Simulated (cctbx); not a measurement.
# Bonding in the diffraction of Mn₃AlC

Mn₃AlC, cubic, space group Pm3̄m (No. 221), a = 3.810 Å. Static structure factors of the conventional cell, from a PBE density from GPAW (a 550 eV cutoff and 6 × 6 × 6 k-points), are set against those of free spherical atoms at the same places. The cell and the atoms were relaxed with PBE first. The run is spin-polarised and started ferromagnetic. The right panel gives the relative changes of the structure factors for X-rays and for electrons, without the weakest reflections.

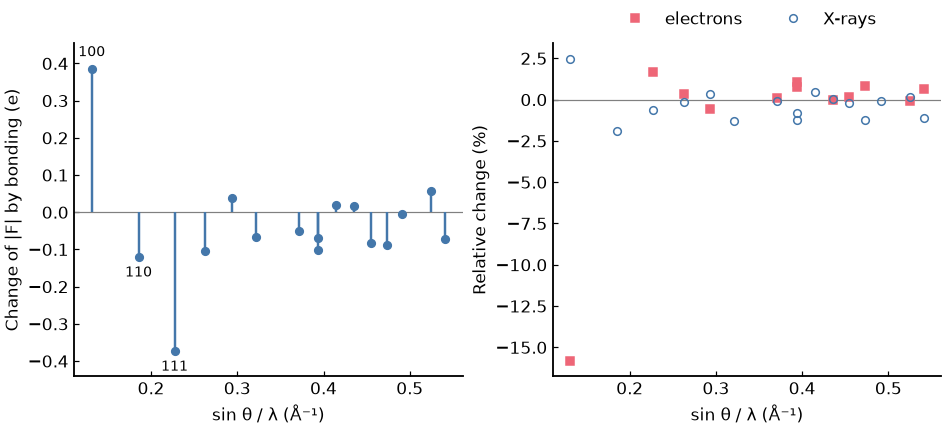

Among the reflections shown the largest change is on 100: |F| goes from 15.56 to 15.94 e, a change of +2.5 %. Past 0.37 Å⁻¹ no reflection shown changes by more than 0.11 e. The outer electrons, which bonding moves, are spread out in space, so they scatter to low angles; the compact cores rule the rest. Electrons feel the nuclei and the electrons together, and at low angles the two nearly cancel, so the same change of density weighs more: for electrons the structure factor of 100 changes by −15.8 %, for X-rays by 2.5 %.

| reflection | d (Å) | free atoms (e) | crystal (e) | change (e) |
| --- | --- | --- | --- | --- |
| 100 | 3.811 | 15.56 | 15.94 | 0.386 |
| 110 | 2.694 | 6.27 | 6.15 | −0.120 |
| 111 | 2.200 | 59.58 | 59.21 | −0.373 |
| 200 | 1.905 | 61.77 | 61.66 | −0.104 |
| 210 | 1.704 | 10.56 | 10.60 | 0.038 |
| 211 | 1.556 | 5.15 | 5.08 | −0.066 |
| 220 | 1.347 | 50.39 | 50.34 | −0.050 |
| 221 | 1.270 | 8.34 | 8.28 | −0.068 |

The structure is taken as given: this run doesn't tell whether it is the form that the compound takes at room conditions.

Values given without a source come from calculations.

Measured cost of this study's runs, whether or not they are used above (Mn3AlC), on shared hosts:

| program | run | level | atoms | k-mesh | cutoff | hardware | wall time |
| --- | --- | --- | --- | --- | --- | --- | --- |
| GPAW | SCF and density | PBE, spin-polarised | 5 | 6×6×6 | 550 eV | 4 MPI ranks of Intel Xeon at 2.60GHz (Ice Lake) | 26 s |
| cctbx | structure factors | – | – | – | – | 1 thread of Intel Xeon at 2.60GHz (Ice Lake) | 0.35 s |

Each time is that of one step. Some steps read the files of earlier runs, which need not all be listed here.
